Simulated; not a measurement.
# Calculations on GePH$_{5}$O$_{2}$Cl$_{2}$

Part 1: Relaxation

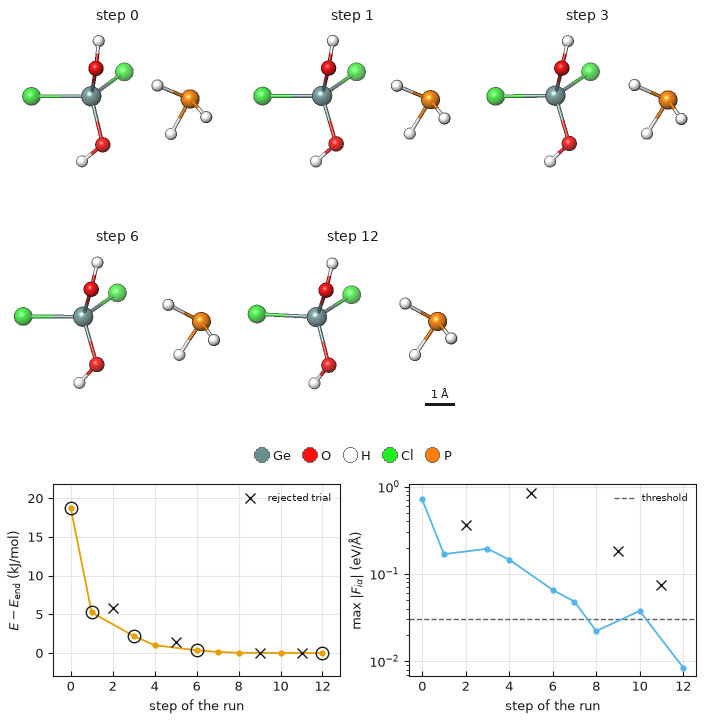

Frames of a relaxation of GePH₅O₂Cl₂, marked on the history of the run. The picture is a ball-and-stick view, seen at a tilt.

The run was meant to prepare an end point of a later path (reaction) calculation, from a guessed geometry; whether the relaxed structure still is that end point isn't judged here.

Level of theory: RKS PBE/def2-SVP.

The input:
```yaml
crystal:
  periodic: [false, false, false]
  atoms:
    - { symbol: Ge, position_ang: [-0.153406, -0.232708, 0.063437] }
    - { symbol: O, position_ang: [-0.186851, -0.381062, 1.829489] }
    - { symbol: H, position_ang: [-1.056985, -0.105048, 2.179764] }
    - { symbol: O, position_ang: [1.541133, -0.181254, -0.451773] }
    - { symbol: H, position_ang: [1.663137, -0.840462, -1.164463] }
    - { symbol: Cl, position_ang: [-1.354372, 1.433334, -0.608608] }
    - { symbol: Cl, position_ang: [-1.017712, -2.006913, -0.84256] }
    - { symbol: P, position_ang: [1.142685, 2.815475, 1.160156] }
    - { symbol: H, position_ang: [2.390177, 2.927034, 1.877841] }
    - { symbol: H, position_ang: [1.77902, 2.152639, 0.056302] }
    - { symbol: H, position_ang: [0.823773, 1.588964, 1.819316] }
basis:
  gaussian: { orbitals: def2-SVP }
hamiltonian:
  xc: pbe
relax:
  f_tol: 0.03
  max_steps: 50
```

Launched with:
```bash
dft run input.yaml --threads 4 --pin off --max-ram 5120MiB --backend cpu --events-out ev --progress --plain --runs-dir out
```

> Describe the path.

Over 8 accepted moves (12 points after the start) the energy falls by 18.8 kJ/mol. Largest force component: 0.71 eV/Å at the start, 0.0084 eV/Å at the end. The line search rejected the trial steps at points 2, 5, 9, 11 of the run, counted from 0. The forces were under the threshold at step 8 (counted from 0), but the run went on from there. The largest moves after the best rigid fit, 0.46 Å, are those of P8 and H11. Largest moves by element: H 0.46 Å, P 0.45 Å, Cl 0.35 Å, Ge 0.33 Å, O 0.31 Å. Among the contacts that change: Ge1–P8 3.489 → 4.271 Å, P8–H11 1.428 → 1.441 Å, Ge1–Cl7 2.172 → 2.166 Å, Ge1–Cl6 2.161 → 2.166 Å. Among the angles between lasting bonds that change: O4–Ge1–Cl7 106.4° → 109.8°, O2–Ge1–O4 108.1° → 104.7°, O2–Ge1–Cl7 109.9° → 112.7°. Among other motions, groups turn about Ge1–O4 by about 20°. From step 0 to 1: P8 moves most (0.19 Å), energy −13.5 kJ/mol. From step 1 to 3: P and H atoms move most (0.10 Å), energy −3.05 kJ/mol. From step 3 to 6: H11 moves most (0.14 Å), energy −1.84 kJ/mol. From step 6 to 12: O and H atoms move most (0.11 Å), energy −0.36 kJ/mol.

```tsv
step	E − E(0), kJ/mol	largest force component, eV/Å	note
0	0.00	0.7138	
1	-13.55	0.1684	
2	-12.97	0.3592	rejected
3	-16.60	0.1943	
4	-17.78	0.1459	
5	-17.32	0.8475	rejected
6	-18.44	0.0655	
7	-18.65	0.0482	
8	-18.76	0.0221	
9	-18.75	0.1817	rejected
10	-18.78	0.0376	
11	-18.78	0.0751	rejected
12	-18.80	0.0084
```

Limits of the set-up: the start holds two separate molecules, 2.2 Å apart at their closest, whose relative position is a soft coordinate and is computed without a dispersion correction.

Part 2: Relaxation

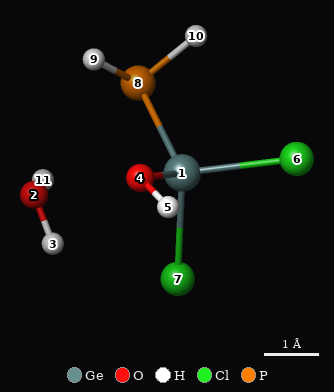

GePH5O2Cl2, before the relaxation. Style: ball-and-stick. Shown at a tilt.

The run was meant to prepare an end point of a later path (reaction) calculation, from a guessed geometry; whether the relaxed structure still is that end point isn't judged here.

All numbers below come from RKS PBE/def2-SVP.

Input file:
```yaml
crystal:
  periodic: [false, false, false]
  atoms:
    - { symbol: Ge, position_ang: [0.241148, 0.620519, -0.310298] }
    - { symbol: O, position_ang: [0.543489, -0.128208, 2.549749] }
    - { symbol: H, position_ang: [-0.122402, -0.779237, 2.241279] }
    - { symbol: O, position_ang: [1.653874, -0.451458, -0.489231] }
    - { symbol: H, position_ang: [1.554342, -1.033446, -1.269474] }
    - { symbol: Cl, position_ang: [-0.295912, 1.331321, -2.31554] }
    - { symbol: Cl, position_ang: [-1.516372, -0.601957, 0.248998] }
    - { symbol: P, position_ang: [0.63696, 2.370501, 1.102994] }
    - { symbol: H, position_ang: [2.009778, 1.972848, 1.23757] }
    - { symbol: H, position_ang: [0.898397, 3.277531, 0.010539] }
    - { symbol: H, position_ang: [-0.032701, 0.591587, 2.912315] }
basis:
  gaussian: { orbitals: def2-SVP }
hamiltonian:
  xc: pbe
relax:
  f_tol: 0.03
  max_steps: 50
output:
  orbitals: {}
```

Launched with:
```bash
dft run input.yaml --threads 4 --pin off --max-ram 5120MiB --backend cpu --events-out ev --progress --plain --runs-dir out
```

Where does the relaxation end?

Answer. Over 21 accepted moves (26 points after the start) the energy falls by 21.5 kJ/mol. Largest force component: 0.49 eV/Å at the start, 0.025 eV/Å at the end. The line search rejected the trial steps at points 2, 4, 10, 14, 22 of the run, counted from 0. The largest moves after the best rigid fit, 1.17 Å, are those of H3 and H11. Largest moves by element: H 1.17 Å, Cl 0.69 Å, O 0.62 Å, P 0.34 Å, Ge 0.30 Å. Some distances before and after: Ge1–O2 2.972 → 2.543 Å, Ge1–P8 2.284 → 2.327 Å, Ge1–O4 1.782 → 1.810 Å, Ge1–Cl6 2.194 → 2.216 Å. Among the angles between lasting bonds that change: O4–Ge1–Cl6 107.3° → 99.8°, O4–Ge1–P8 112.7° → 120.1°, Ge1–O4–H5 110.9° → 107.9°. Among other motions, groups turn about Ge1–O4 by about 35°. Cost: 29 s on 4 threads of Intel(R) Xeon(R) 6975P-C (Granite Rapids), with other jobs on the host, peak memory 0.23 GiB.

Final geometry:

```xyz
11

Ge    0.1054    0.7037   -0.0528
O     0.4859   -0.0286    2.3521
H     1.0025   -0.7587    1.9440
O     1.2896   -0.6649   -0.0367
H     1.4459   -0.9380   -0.9633
Cl   -0.0123    1.0762   -2.2340
Cl   -1.9142   -0.0590    0.3917
P     0.6210    2.7037    1.0184
H     1.9541    2.2235    1.2725
H     1.0023    3.3243   -0.2266
H    -0.4097   -0.4122    2.4535
```

After the run, drawn alike:

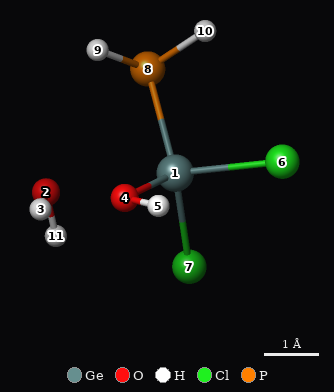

Limits of the set-up: the start holds two separate molecules, 2.4 Å apart at their closest, whose relative position is a soft coordinate and is computed without a dispersion correction.

Part 3: Path

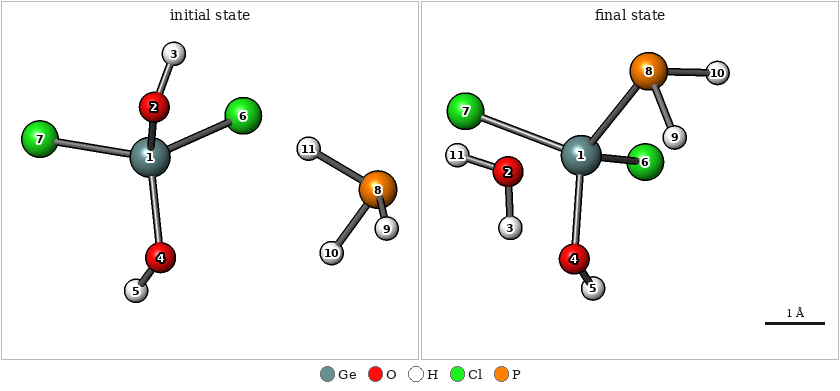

The two relaxed end points of a path for GePH5O2Cl2, made up at the start of GeH2O2Cl2 and PH₃. A ball-and-stick model, seen at a tilt.

Method: RKS PBE/def2-SVP.

Run with 7 movable images; climbing image; force threshold 0.05 eV/Å; iteration limit 60.

Start:
```xyz
11

Ge   -0.2747   -0.5236   -0.0360
O    -0.2348   -0.5264    1.7347
H    -1.0573   -0.1390    2.0930
O     1.4253   -0.4640   -0.5236
H     1.5399   -0.8565   -1.4111
Cl   -1.3993    1.1911   -0.7344
Cl   -1.2119   -2.2973   -0.8523
P     1.3608    3.1859    1.3067
H     2.5777    3.2029    2.0807
H     1.9643    2.3859    0.2714
H     0.8806    2.0110    1.9898
```

End:
```xyz
11

Ge    0.1410    0.7037   -0.0755
O     0.3665    0.0003    2.3575
H     0.8878   -0.7477    1.9900
O     1.2894   -0.6914    0.0278
H     1.4916   -0.9824   -0.8843
Cl    0.1565    1.0449   -2.2649
Cl   -1.9182   -0.0053    0.2635
P     0.6425    2.7077    0.9950
H     1.9471    2.2010    1.3318
H     1.1088    3.3000   -0.2348
H    -0.5423   -0.3609    2.4128
```

**What barrier does the band find between them, and by what path?**

Forward barrier 1.39 eV, backward barrier 1.70 eV, with image 4 at the top; the reaction energy is −0.31 eV. Breaking: Ge1–O2 (1.77 → 1.93 at the top → 2.54 Å), P8–H11 (1.44 → 1.69 at the top → 3.58 Å). Forming: Ge1–P8 (4.27 → 2.79 at the top → 2.33 Å), O2–H11 (2.78 → 1.25 at the top → 0.98 Å). The band is converged. At the top, the vibrational analysis gives one imaginary mode (1019i cm⁻¹), as a transition state must have.

Energies of the converged images:

```csv
image,path (Å),E (eV)
0,0.00,0.000
1,1.59,0.005
2,3.18,0.018
3,4.78,0.012
4,6.37,1.395
5,7.84,0.323
6,9.31,-0.100
7,10.78,-0.148
8,12.26,-0.306
```

The geometry at the top of the path:

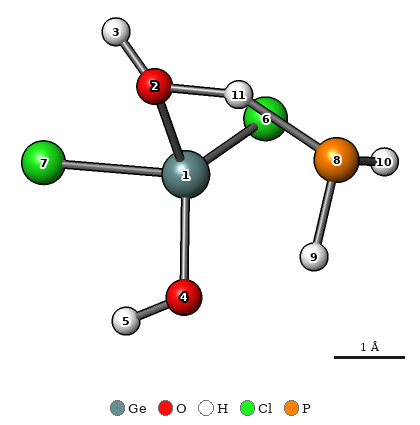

Limits of the set-up: the start holds two separate molecules, 2.8 Å apart at their closest, whose relative position is a soft coordinate and is computed without a dispersion correction.
